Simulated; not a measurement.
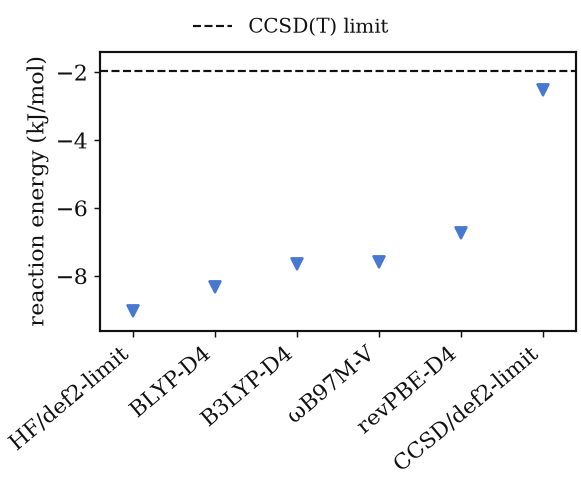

Electronic reaction energy of CH₄BBrSi (BrB1C[SiH2]1) + HCl (Cl) → CH₄BClSi (ClB1C[SiH2]1) + HBr (Br) (SMILES in brackets) at several levels (functionals in def2-TZVPP unless a basis is named), isolated molecules at PBE0-D4 triple-zeta geometries, minima by their frequencies, no zero-point or thermal terms. The line is frozen-core CCSD(T) at the basis limit (MP2 extrapolated from triple and quadruple zeta, plus CCSD(T) less MP2 in a smaller set).

**Which level comes closest to the line (CCSD(T) limit), and which misses most?**

Closest CCSD/def2-limit (−2.5 kJ/mol), against −2.0 kJ/mol; farthest HF/def2-limit (−9.0 kJ/mol).

**Give the values.**

| level | kJ/mol | less CCSD(T) limit |
| --- | --- | --- |
| HF/def2-limit | −9.0 | −7.1 |
| BLYP-D4 | −8.3 | −6.3 |
| B3LYP-D4 | −7.7 | −5.7 |
| ωB97M-V | −7.6 | −5.6 |
| revPBE-D4 | −6.7 | −4.8 |
| CCSD/def2-limit | −2.5 | −0.6 |
| CCSD(T) limit | −2.0 | 0.0 |

Note: no scalar relativity up to krypton; outer-core shells are correlated without core-valence functions, which makes the correlated values less sure.
